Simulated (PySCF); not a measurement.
## Run report: C4H8BO2 (charge +1), spin–spin coupling calculation

System: C4H8BO2, charge +1, SMILES C=C[CH+]CB(O)O.
Method: HCTH407/STO-3G indirect spin-spin coupling, non-relativistic, gas phase (PySCF 2.14.0).

The run did not end well. The geometry comes from this level: GFN2-xTB. It belongs to a series of runs on one base structure; here: HCTH407/STO-3G; damp 0.2.

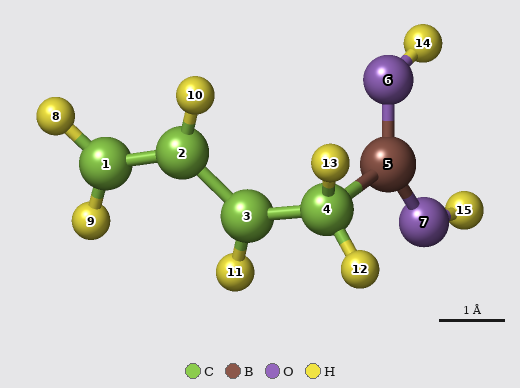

Figure 1. The structure as given in the input (ball-and-stick view, seen on its broad side; atoms are numbered from 1 in the order of the input). Bond lengths as drawn: B–C 1.73 Å, B–O 1.31 to 1.32 Å, C–C 1.35 to 1.42 Å, C–H 1.08 to 1.09 Å and H–O 0.96 Å.

### What the run reported

```json
{"quantity": "outcome", "value": "not converged"}
{"quantity": "total energy", "value": "−278.065964 hartree"}
{"quantity": "HOMO", "value": "12.59 eV"}
{"quantity": "LUMO", "value": "13.62 eV"}
{"quantity": "hardware", "value": "1 CPU thread, shared host"}
{"quantity": "wall time", "value": "25 s"}
{"quantity": "peak memory", "value": "0.44 GiB"}
```

### Diagnosis

Settings chosen away from the usual ones: HCTH407/STO-3G; damp 0.2. The run did not converge. At least one of its steps failed, so the values that rest on that step are not results.

### Input file
```
{"job": {"kind": "j", "xc": "HCTH407", "basis": "STO-3G", "scf": {"damp": 0.2}}, "charge": 1, "multiplicity": 1}
C      2.661604     0.063515     0.638998
C      1.585178     0.309331    -0.131796
C      0.562681    -0.652321    -0.317491
C     -0.552493    -0.465740    -1.146621
B     -1.689235     0.159367     0.000125
O     -1.666858     1.473294     0.049738
O     -2.378144    -0.785474     0.597574
H      3.453391     0.786696     0.749406
H      2.785518    -0.873486     1.160779
H      1.490689     1.250794    -0.657171
H      0.640871    -1.576873     0.245679
H     -1.040854    -1.369628    -1.496159
H     -0.464313     0.318741    -1.892378
H     -2.282673     2.010700     0.552066
H     -3.109774    -0.640927     1.200855
```

The first line tells a small driver script what to run in PySCF; the rest is the geometry in Å.

Launch command:
```bash
OMP_NUM_THREADS=1 python <driver script> task.json out
```

### What the program printed
```
damping 0.20 in the first 6 cycles
final grid: 121432 points
cycle   1  E = -327.9736953153  dE =  1.238e+00  |g| = 6.964e-01  |ddm| = 4.960e+00
cycle   2  E = -326.5853194163  dE =  1.388e+00  |g| = 1.541e+00  |ddm| = 3.404e+00
cycle   3  E = -316.5065655505  dE =  1.008e+01  |g| = 3.522e+00  |ddm| = 8.882e+00
cycle   4  E = -245.2180557357  dE =  7.129e+01  |g| = 3.986e+00  |ddm| = 2.119e+01
cycle   5  E = -268.7805637889  dE = -2.356e+01  |g| = 3.040e+00  |ddm| = 2.524e+01
cycle   6  E = -239.7584617324  dE =  2.902e+01  |g| = 2.101e+00  |ddm| = 2.647e+01
cycle   7  E = -267.7674794930  dE = -2.801e+01  |g| = 2.578e+00  |ddm| = 2.659e+01
cycle   8  E = -291.7964051985  dE = -2.403e+01  |g| = 3.576e+00  |ddm| = 9.163e+00
cycle   9  E = -293.1040710489  dE = -1.308e+00  |g| = 3.776e+00  |ddm| = 9.219e-01
cycle  10  E = -293.2253718898  dE = -1.213e-01  |g| = 3.789e+00  |ddm| = 9.849e-02
[... 60 cycles left out ...]
cycle  71  E = -276.6027095284  dE = -2.503e+00  |g| = 4.173e+00  |ddm| = 2.132e+00
cycle  72  E = -272.6019215735  dE =  4.001e+00  |g| = 4.308e+00  |ddm| = 3.644e+00
cycle  73  E = -272.6424774915  dE = -4.056e-02  |g| = 4.326e+00  |ddm| = 1.001e-01
cycle  74  E = -271.6246577491  dE =  1.018e+00  |g| = 3.695e+00  |ddm| = 1.093e+00
cycle  75  E = -281.5506378226  dE = -9.926e+00  |g| = 3.515e+00  |ddm| = 5.730e+00
cycle  76  E = -281.3204054065  dE =  2.302e-01  |g| = 3.587e+00  |ddm| = 8.574e-01
cycle  77  E = -281.3707747256  dE = -5.037e-02  |g| = 3.557e+00  |ddm| = 1.740e-01
cycle  78  E = -239.9752309320  dE =  4.140e+01  |g| = 2.102e+00  |ddm| = 2.559e+01
cycle  79  E = -278.8645860214  dE = -3.889e+01  |g| = 3.711e+00  |ddm| = 2.558e+01
cycle  80  E = -278.0659638663  dE =  7.986e-01  |g| = 3.610e+00  |ddm| = 5.854e-01
SCF not converged, last energy = -278.0659638663
```

Hardware used: one thread of Arm Neoverse V1. The machine was shared with other jobs.
